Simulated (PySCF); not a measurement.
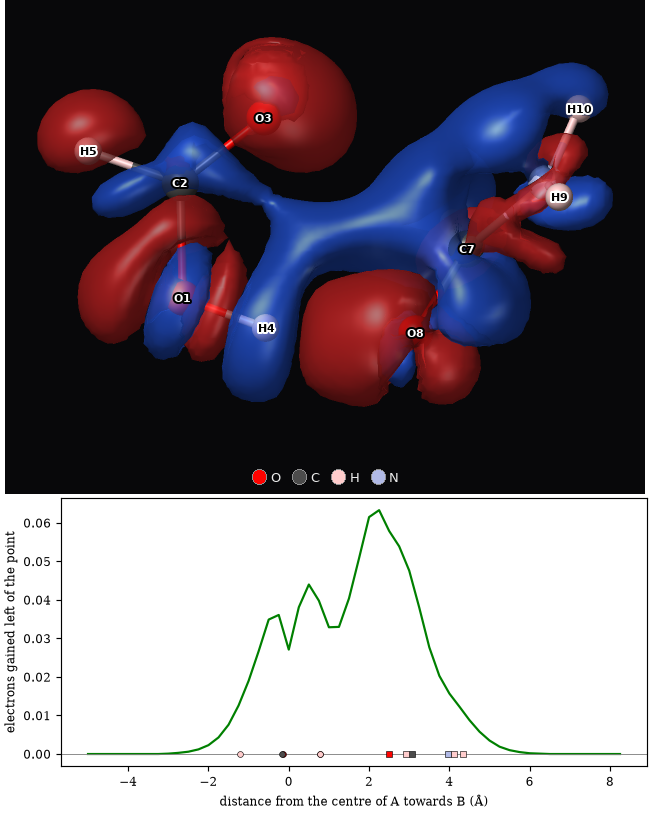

Figure. C2H5NO3, SMILES `OC=O.NC=O`. Density of the complex less the densities of the two fragments at the same geometry, ±0.005 e/Å³ (red: gain, blue: loss). Fragment A: H2CO2 (atoms 1–5); fragment B: H3CNO. Below: the charge-displacement curve along the line of centres (A on the left).

Computed with PySCF, BP86/def2-TZVP, geometry: GFN2-xTB.

Input

```python
import numpy as np
from pyscf import gto, scf, dft
from pyscf.scf import atom_ks, atom_hf
from scipy.linalg import block_diag
from pyscf.dispersion import dftd3

def solve(mol, dm0=None, hcore=None):
    mf = (dft.UKS if mol.spin else dft.RKS)(mol, xc='bp86')
    mf.grids.level = 3
    mf = mf.density_fit(auxbasis='def2-universal-jkfit')
    mf.conv_tol, mf.max_cycle = 1e-8, 80
    if hcore is not None:
        mf.get_hcore = lambda *args: hcore
    mf.kernel(dm0)
    if not mf.converged:
        mf = mf.newton().run(mf.mo_coeff, mf.mo_occ, max_cycle=30)
    assert mf.converged, 'SCF not converged'
    return mf

mol = gto.M(atom='''
O     -1.81779    -0.84574     0.06586
C     -1.87193     0.45829     0.03260
O     -0.94016     1.21462    -0.01720
H     -0.87410    -1.16669     0.06032
H     -2.92161     0.80025     0.05323
N      2.28087     0.52837     0.21539
C      1.37026    -0.22195    -0.40682
O      0.82991    -1.19154     0.08426
H      2.46726     0.34909     1.19057
H      2.61930     1.38406    -0.18684
H      1.17738     0.09794    -1.44301
''', basis='def2-tzvp', charge=0, spin=0, verbose=4)
mol_a = gto.M(atom='''
O     -1.81779    -0.84574     0.06586
C     -1.87193     0.45829     0.03260
O     -0.94016     1.21462    -0.01720
H     -0.87410    -1.16669     0.06032
H     -2.92161     0.80025     0.05323
ghost-N      2.28087     0.52837     0.21539
ghost-C      1.37026    -0.22195    -0.40682
ghost-O      0.82991    -1.19154     0.08426
ghost-H      2.46726     0.34909     1.19057
ghost-H      2.61930     1.38406    -0.18684
ghost-H      1.17738     0.09794    -1.44301
''', basis='def2-tzvp', charge=0, spin=0, verbose=4)
mol_b = gto.M(atom='''
ghost-O     -1.81779    -0.84574     0.06586
ghost-C     -1.87193     0.45829     0.03260
ghost-O     -0.94016     1.21462    -0.01720
ghost-H     -0.87410    -1.16669     0.06032
ghost-H     -2.92161     0.80025     0.05323
N      2.28087     0.52837     0.21539
C      1.37026    -0.22195    -0.40682
O      0.82991    -1.19154     0.08426
H      2.46726     0.34909     1.19057
H      2.61930     1.38406    -0.18684
H      1.17738     0.09794    -1.44301
''', basis='def2-tzvp', charge=0, spin=0, verbose=4)
ab, a, b = solve(mol), solve(mol_a), solve(mol_b)
e_int = ab.e_tot - a.e_tot - b.e_tot
print('counterpoise-corrected interaction energy / kcal/mol', e_int * 627.5095)
def disp(atoms, charge):
    m = gto.M(atom=atoms, charge=charge, basis='sto-3g', spin=None, unit='Bohr', verbose=0)
    return dftd3.DFTD3Dispersion(m, xc='bp86', version='d3bj').get_dispersion()['energy']
e_disp = disp(mol._atom, mol.charge) - disp(mol._atom[:5], mol_a.charge) - disp(mol._atom[5:], mol_b.charge)
print('D3(BJ) part / kcal/mol', e_disp * 627.5095)
# spherically averaged free atoms, for the promolecule
atm = atom_ks.get_atm_nrks(mol, xc='bp86')
pro = block_diag(*[(atm[a[0]][2] * atm[a[0]][3]) @ atm[a[0]][2].T for a in mol._atom])
np.savez('result.npz', e_int=e_int, e_disp=e_disp, dm_a=a.make_rdm1(), dm_b=b.make_rdm1(), c=ab.mo_coeff, occ=ab.mo_occ, eps=ab.mo_energy, pro=pro, d=[f.dip_moment(verbose=0) for f in (ab, a, b)])
```

Command:

```sh
OMP_NUM_THREADS=1 python input.py
```

The run took 95 s on 1 thread of Arm Neoverse V2, on a shared host, peak memory 0.71 GiB.

Partitions, critical points and surface values were worked out afterwards from this run's density.

### How is the density rearranged on binding?

Hirshfeld charges show 0.046 e passing from B to A. By Hirshfeld charges, electrons gather most on O8 (−0.034 e) and leave C7 most (+0.030 e); 0.19 e is displaced in all, which induces a dipole of 1.05 D.

### What is the interaction energy, and which contacts carry it?

The counterpoise-corrected interaction energy of the frozen fragments is −7.5 kcal/mol without dispersion correction and −10.0 kcal/mol with D3(BJ). The pair geometry is semi-empirical, not a minimum at this level. Contacts: H4···O8, hydrogen bond, 1.70 Å, ρ = 0.045 a.u.; O3···C7, 2.75 Å, ρ = 0.014 a.u. The pose is a local one from a semi-empirical search, not shown to be the most stable.
